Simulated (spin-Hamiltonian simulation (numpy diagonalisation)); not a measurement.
# Trapped hydrogen: a simulated EPR spectrum

This powder spectrum is simulated, not measured: a spin Hamiltonian for a trapped hydrogen atom with chosen parameters was diagonalised for many field directions at 9.6 GHz.

Parameters: spin S = 1/2; g = 2.0026; A(¹H) = 1334, 1331 and 1331 MHz along x, y and z; one neighbouring C atom with an isotropic coupling of 50.3 MHz and a dipolar one of 13.0 MHz to ¹³C; line width 0.3 mT from peak to peak.

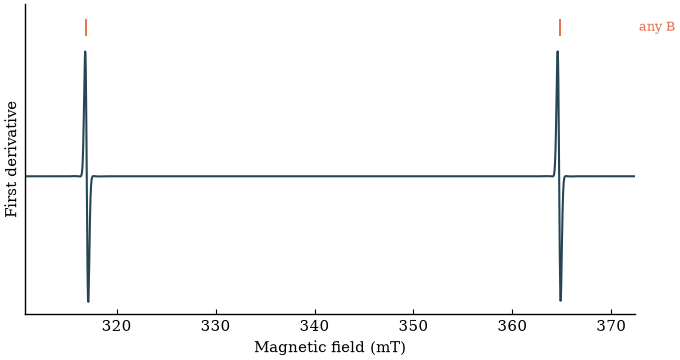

The marks above the curve show the computed positions, which hardly depend on the direction of the field, the nucleus included.

**How many lines are there, and what does that say of the nucleus?** Two, so 2I + 1 = 2 and I = 1/2, as for ¹H.

**How does the spacing give the size of the hyperfine constant?** The outermost centres lie at 317.0 and 364.7 mT, 47.75 mT a step, so A = g μ_B ΔB / h = 1338 MHz in size. The value put in is 1334 MHz; the formula is exact only for couplings that are small beside the microwave quantum.
